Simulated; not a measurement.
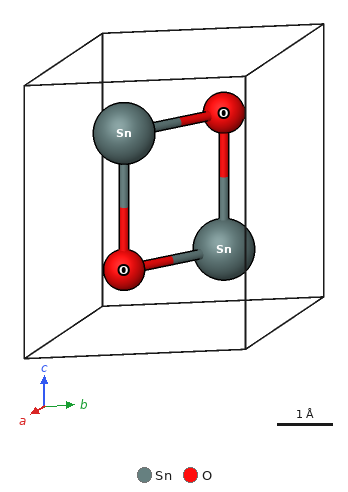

The structure (ball-and-stick view of the cell of the calculation, seen slightly off an axis). Near neighbours in the crystal (not all of them lie inside the picture): Sn has 5 O at 2.38 to 2.59 Å; O has 5 Sn at 2.38 to 2.59 Å.

**SnO: single-point calculation**

- system: SnO (4 atoms in the cell)
- method: DFT, b3pw, plane waves, PAW

The structure was built on a prototype by a generator. The geometry comes from this level: r2SCAN.

Input:
```yaml
crystal:
  lattice:
    - [4.125499313, 0.0, 0.0]
    - [-2.0627496565, 3.5727872084, 0.0]
    - [0.0, 0.0, 5.1854029691]
  atoms:
    - { symbol: Sn, position: [0.3333333333, 0.6666666667, 0.25] }
    - { symbol: Sn, position: [0.6666666667, 0.3333333333, 0.75] }
    - { symbol: O, position: [0.6666666667, 0.3333333333, 0.25] }
    - { symbol: O, position: [0.3333333333, 0.6666666667, 0.75] }
kpoints:
  mp_grid: { grid: [6, 6, 4] }
hamiltonian:
  xc: b3pw
scf:
  occupations: { method: fixed }
  n_extra_bands: 5
output:
  forces: true
  stress: true
  eigenvalues: true
```

Launched with:
```bash
dft run input.yaml --threads 4 --pin off --max-ram 3686MiB --backend cpu --events-out ev --progress --plain --runs-dir out
```

What the program printed:
```
Error: YAML parse error: error: line 14 column 7: hamiltonian.xc: unknown variant `b3pw`, expected one of `lda`, `lda-pw`, `pw92`, `pbe`, `pbesol`, `rpbe`, `revpbe`, `blyp`, `pbe0`, `revpbe0`, `b3lyp`, `b3lyp5`, `hse06`, `wpbeh`, `hiss`, `lc_wpbe`, `cam_b3lyp`, `hf`, `r2scan`, `r2scanh`, `r2scan0`, `r2scan50`
  --> <input>:14:7
   |
12 |   mp_grid: { grid: [6, 6, 4] }
13 | hamiltonian:
14 |   xc: b3pw
   |       ^ hamiltonian.xc: unknown variant `b3pw`, expected one of `lda`, `lda-pw`, `pw92`, `pbe`, `pbesol`, `rpbe`, `revpbe`, `blyp`, `pbe0`, `revpbe0`, `b3lyp`, `b3lyp5`, `hse06`, `wpbeh`, `hiss`, `lc_wpbe`, `cam_b3lyp`, `hf`, `r2scan`, `r2scanh`, `r2scan0`, `r2scan50`
15 | scf:
16 |   occupations: { method: fixed }
   |
```

What the run reported:

```tsv
quantity	value
outcome	refused by the program
space group (tolerance 0.01 Å)	P6₃/mmc (194)
hardware	4 CPU threads, shared host
```

What went wrong:

Some settings of this run were drawn to be unusual or wrong. The program refused the input: “YAML parse error: error: line 14 column 7: hamiltonian.xc: unknown variant `b3pw`, expected one of `lda`, `lda-pw`, `pw92`, `pbe`, `pbesol`, `rpbe`, `revpbe`, `blyp`, `pbe0`, `revpbe0`, `b3lyp`, `b3lyp5`, `hse06`, `wpbeh`, `hiss`, `lc_wpbe`, `cam_b3lyp`, `hf`, `r2scan`, `r2scanh`, `r2scan0`, `r2scan50` --> …”

Cost: the run behind this (4 atoms in its input) lasted 0.03 s of wall time on 4 threads (processor not recorded). The program was a development build.
